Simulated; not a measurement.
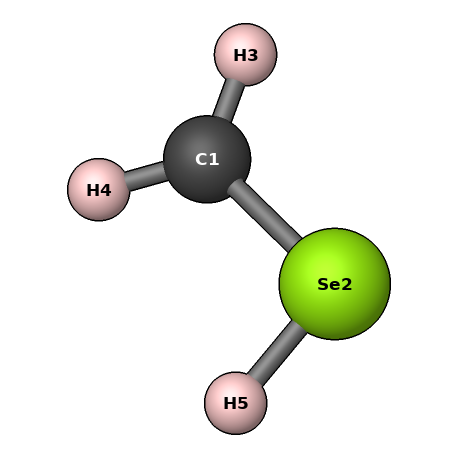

The questions are on Mulliken charges. Charge 0, doublet. The computed structure is the end point of a PBE0-D4/def2-TZVP optimisation. No frequency run is at hand to confirm it as a minimum. Properties computed with UKS PBE0-D4/def2-TZVP.

List the Mulliken charges.

```json
{"atom": "C1", "value (e)": "−0.41"}
{"atom": "Se2", "value (e)": "−0.02"}
{"atom": "H3", "value (e)": "0.15"}
{"atom": "H4", "value (e)": "0.16"}
{"atom": "H5", "value (e)": "0.12"}
```

Mulliken values depend strongly on the basis set and can even reverse the polarity of a bond.

Run time: the PBE0-D4/def2-TZVP relaxation behind this (5 atoms in its input) needed 23 s on 2 threads of Arm Neoverse V1. The host was shared with other jobs. The program was a development build.
